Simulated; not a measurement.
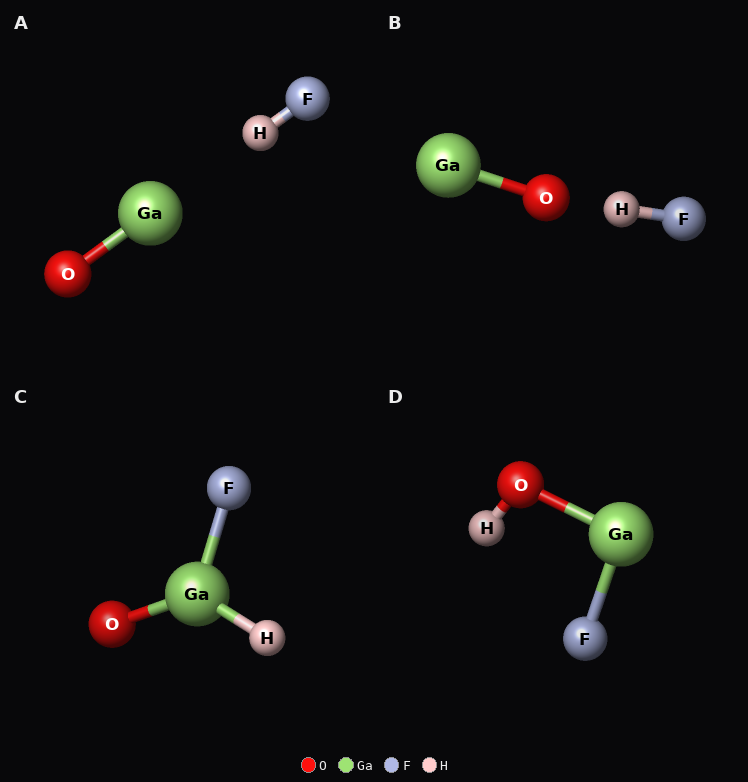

4 stationary structures of one formula. The species has charge −1 and is a spin singlet. Geometries: PBE0-D4/def2-TZVPD. Electronic energies: PBE-D4/def2-TZVPPD, without zero-point energy. No frequency run is at hand to confirm each as a minimum.

**Which is lowest in energy, and by how much?**

D is lowest (Cs); B lies 0.799 eV above it, C lies 1.101 eV above it (Cs), A lies 1.464 eV above it (C∞v).

Timing: 4 timed runs behind this (PBE-D4/def2-TZVPPD; inputs of 4 atoms) needed 1.6 to 1.7 s of wall time each, on 2 threads of Arm Neoverse V1. The hosts were shared, so the times are rough. The program was a development build.
